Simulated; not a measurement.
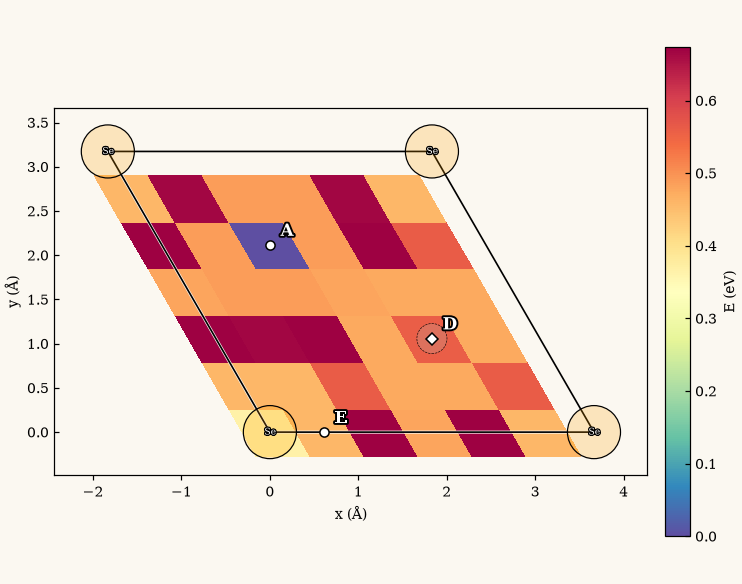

H on a two-dimensional sheet of ZrSe₂ of the 1H type (3 atoms of substrate and one adsorbate in a 1 × 1 cell). H is moved over the surface cell; relaxed at each place: the height of the adsorbate's atoms; substrate rigid; the origin of the map has the adsorbate above Se2. Places are given modulo a cell vector. The map is drawn in real space over the plane of the surface. The grid has 6 × 6 points; 10 points were computed and 26 follow by symmetry. All energies are given in eV relative to the lowest grid point. At some places the adsorbate sinks to or below the level of the top layer. The magnetic moment jumps between some neighbouring points. With one adsorbate in each 1 × 1 cell, its nearest image is 3.7 Å away, so neighbouring adsorbates interact. Level of theory: DFT PBE+D3(BJ), scalar-relativistic, plane waves, PAW. Settings: cutoff 420 eV, k-mesh 9×9×1, gaussian smearing 0.05 eV, spin-polarised.

In the figure: one coloured cell a grid point, labelled circles for the atoms of the top layer and small ones for the second layer, the outline of one cell of the plane, lettered points.

Rank the lettered points by energy, lowest first.

Answer. A (0.00 eV), E (0.46 eV), D (0.56 eV).

PAW datasets: the set soft_1.

The run behind this (4 atoms in its input) took 16 min of wall time on one thread of Intel Xeon 6975P-C (Granite Rapids). Command: `dft run input.yaml --threads 1 --pin off --max-ram 3072MiB --backend cpu --events-out ev --progress --plain --runs-dir out`. The host was shared, and the program was a development build.
